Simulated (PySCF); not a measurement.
**C4H12O2Si3: density, localisation and related maps**

```yaml
atoms:
  - { symbol: C, position_ang: [-0.1919, -2.8358, 1.8231] }
  - { symbol: C, position_ang: [-0.3378, -1.7850, 1.2568] }
  - { symbol: Si, position_ang: [-0.5892, -0.2016, 0.2991] }
  - { symbol: Si, position_ang: [-0.5822, -0.5698, -1.9695] }
  - { symbol: O, position_ang: [-1.9216, 0.5653, 0.8294] }
  - { symbol: C, position_ang: [-3.2389, 0.1342, 0.7259] }
  - { symbol: O, position_ang: [0.5590, 0.8459, 0.7546] }
  - { symbol: Si, position_ang: [2.1086, 1.3040, 0.8596] }
  - { symbol: C, position_ang: [2.8744, 1.3189, -0.8758] }
  - { symbol: H, position_ang: [-0.0589, -3.7461, 2.3353] }
  - { symbol: H, position_ang: [0.6782, -1.1447, -2.4544] }
  - { symbol: H, position_ang: [-1.6384, -1.5179, -2.3608] }
  - { symbol: H, position_ang: [-0.8208, 0.6317, -2.7825] }
  - { symbol: H, position_ang: [-3.8862, 0.9320, 1.0917] }
  - { symbol: H, position_ang: [-3.4003, -0.7643, 1.3276] }
  - { symbol: H, position_ang: [-3.4985, -0.0924, -0.3128] }
  - { symbol: H, position_ang: [2.7974, 0.3368, 1.7169] }
  - { symbol: H, position_ang: [2.0364, 2.6392, 1.4498] }
  - { symbol: H, position_ang: [2.8926, 0.3226, -1.3112] }
  - { symbol: H, position_ang: [2.3129, 1.9590, -1.5519] }
  - { symbol: H, position_ang: [3.8963, 1.6850, -0.8513] }
```

Geometry: GFN2-xTB.

These are results of PySCF 2.14.0, PBE0/pcSseg-1, SCF density, gas phase, non-relativistic, not measurements.

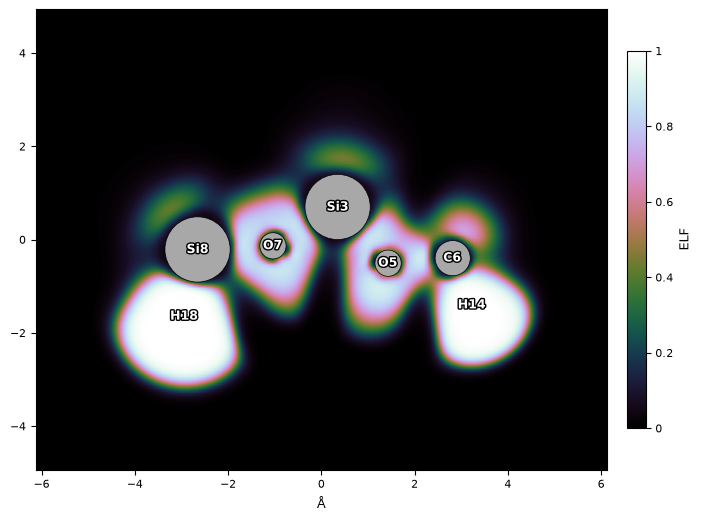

Figure 1. ELF on the plane of atoms O5, C6 and H14. Grey discs cover the atomic cores.

### Read the bonding off the picture.

- Atoms in the plane: Si, O, C and H.
- C–O (1.39 Å): the ELF peaks at about 0.90 between the atoms (a shared but strongly polarised pair).
- Si–O (1.62 Å): the ELF peaks at about 0.85 between the atoms; a polar covalent bond.
- Si–H (1.46 Å): the ELF climbs to about 1 towards the hydrogen, as it does in any bond to H.
- The ELF also peaks beside O5 and O7, away from the bonds: lone-pair regions.

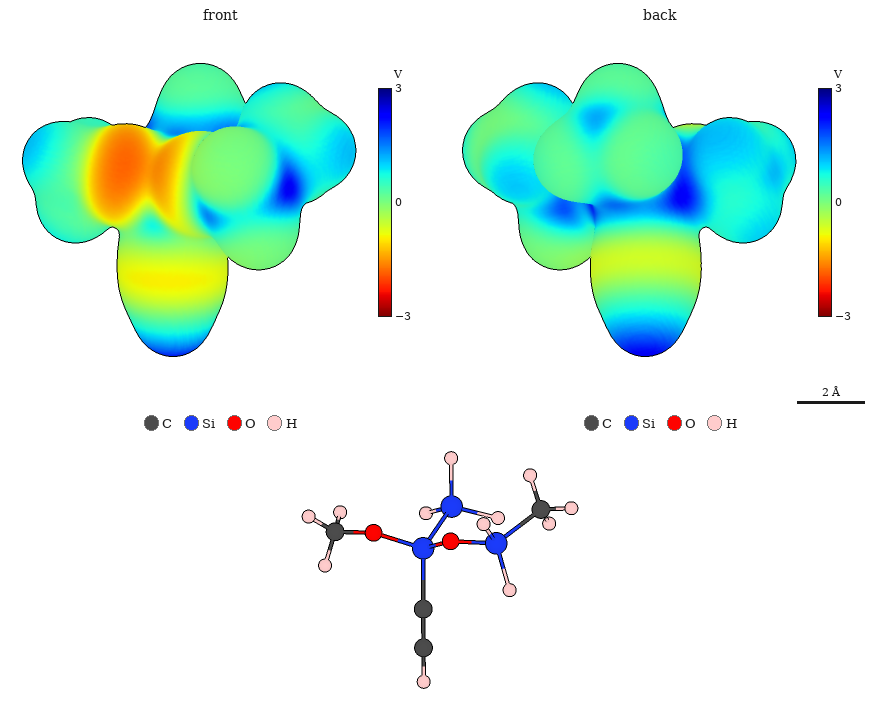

Figure 2. The electrostatic potential painted on the density surface at 0.004 e/bohr³, seen from the front and from behind; the colour scale runs from red (negative) to blue (positive). The bare structure is drawn below in the same view.

### Where is the surface potential most negative and most positive?

The most negative region (about −1.8 V) lies over O5, the most positive (about +2.3 V) over Si3, Si8 and H10. O5 is a likely acceptor of a hydrogen bond.

### What dipole moment does the calculation give?

Its dipole moment is 1.29 D.

Run time: the PBE0/pcSseg-1 NMR shielding run behind this (21 atoms in its input) took 2.1 min (wall time) on one thread of Arm Neoverse N1, with a peak memory of 1.1 GiB. The host was shared with other jobs.
